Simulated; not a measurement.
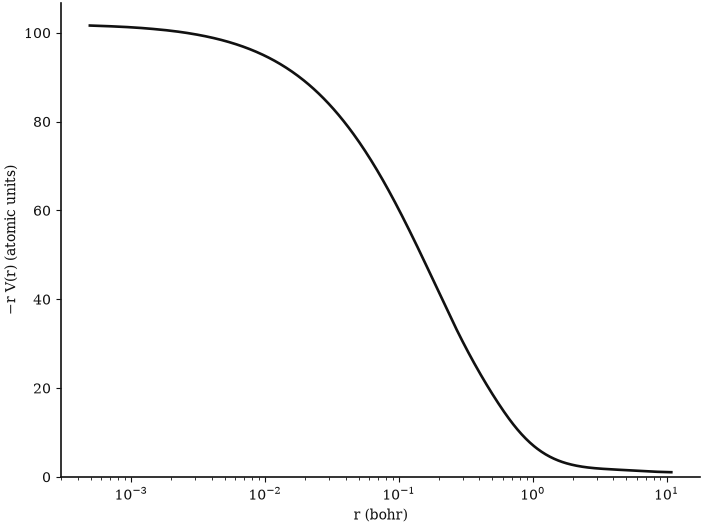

The No⁺ ion in the configuration [Rn] 5f14 7s1 (high spin). Method: scalar-relativistic Kohn-Sham, LDA (Slater exchange, Perdew-Wang correlation), spin-polarised, spherical densities, point nucleus; computed with the in-house radial solver.

The plot shows the screened charge −r V(r) of the Kohn-Sham potential of spin up.

What does the plot show?

Answer. Close to the nucleus it reaches 102, near the nuclear charge 102. It falls through 51.5, midway between the nuclear and the ionic charge, at r = 0.14 bohr, and stands at 1.05 at the end of the plot (r = 11 bohr); the net charge is +1. The exact potential would level off one unit above the net charge.

The run behind this needed 0.56 s of wall time on one thread (processor not recorded).
